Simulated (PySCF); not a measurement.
Input

```
{"job": {"kind": "nmr", "xc": "PBE0", "basis": "pcSseg-1"}, "charge": 0, "multiplicity": 1}
C      3.525560     0.466791    -0.623773
C      2.135335     0.185532    -0.363749
C      0.970417    -0.047168    -0.152371
Si    -0.815678    -0.379865     0.181805
C     -1.798895    -0.710189    -1.398302
N     -1.232797    -1.512158     1.403196
C     -1.438741     1.289119     0.977238
F     -2.774539     1.331393     1.164694
F     -0.894106     1.513079     2.195906
F     -1.138857     2.377028     0.236600
H      4.146191     0.042415     0.164799
H      3.682915     1.544335    -0.656323
H      3.818669     0.034280    -1.580017
H     -1.451316    -1.615761    -1.884657
H     -1.689401     0.106143    -2.106100
H     -2.857402    -0.828394    -1.185003
H     -1.127284    -2.499777     1.241725
H     -1.068831    -1.290487     2.372677
```

Launched as:

```sh
OMP_NUM_THREADS=1 python probes_run.py task.json out
```

Geometry: GFN2-xTB.

Theory: PBE0/pcSseg-1, SCF density, gas phase, non-relativistic in PySCF 2.14.0.

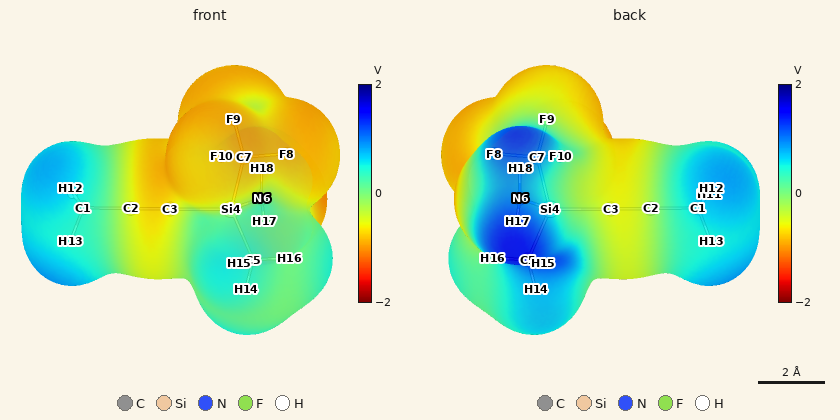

C5H8F3NSi. The molecular electrostatic potential painted on the density surface at 0.001 e/bohr³, seen from the front and from behind; red is negative and blue positive.

### Describe the electrostatic potential map.

The most negative region (about −1.0 V) lies over N6, the most positive (about +1.5 V) over H17. N6 is a likely acceptor of a hydrogen bond.

### What dipole moment does the calculation give?

Its dipole moment is 4.08 D.

Run time: the PBE0/pcSseg-1 NMR shielding run behind this (18 atoms in its input) needed 96 s on one thread of Arm Neoverse N1, with a peak memory of 0.92 GiB. The host was shared, so the time is rough.
